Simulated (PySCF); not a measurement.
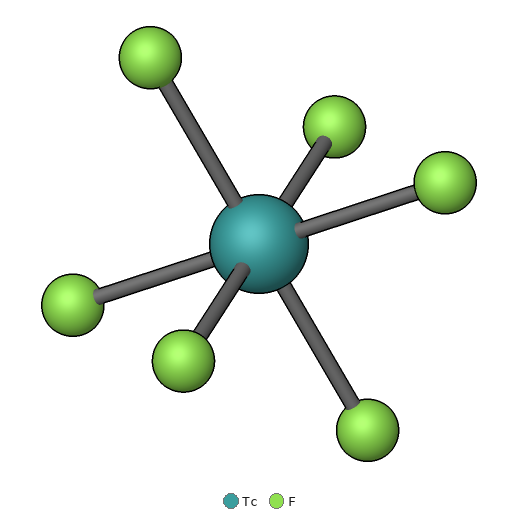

The species has charge +1 and is a spin singlet. Sticks follow a distance rule. Harmonic vibrations computed with RKS-based PBE, Tc def2-SVP with ECP28, F def2-SVP; scalar-relativistic core potentials; density fitting (PySCF 2.14.0) at a stationary point of the same level.

Minimum or transition state?

Answer. A minimum: no imaginary frequency, and the lowest mode lies at 138 cm⁻¹.

How many vibrational modes are there, and where do they lie?

Answer. 15 modes: 138, 138, 138, 271, 271, 271, 326, 326, 326, 664, 664, 712, 762, 762, 762 cm⁻¹.

The search tried a few shapes and spins; others may lie lower.

Time and hardware: the PySCF run behind this (7 atoms in its input) took 73 s of wall time on 4 threads (processor not recorded).
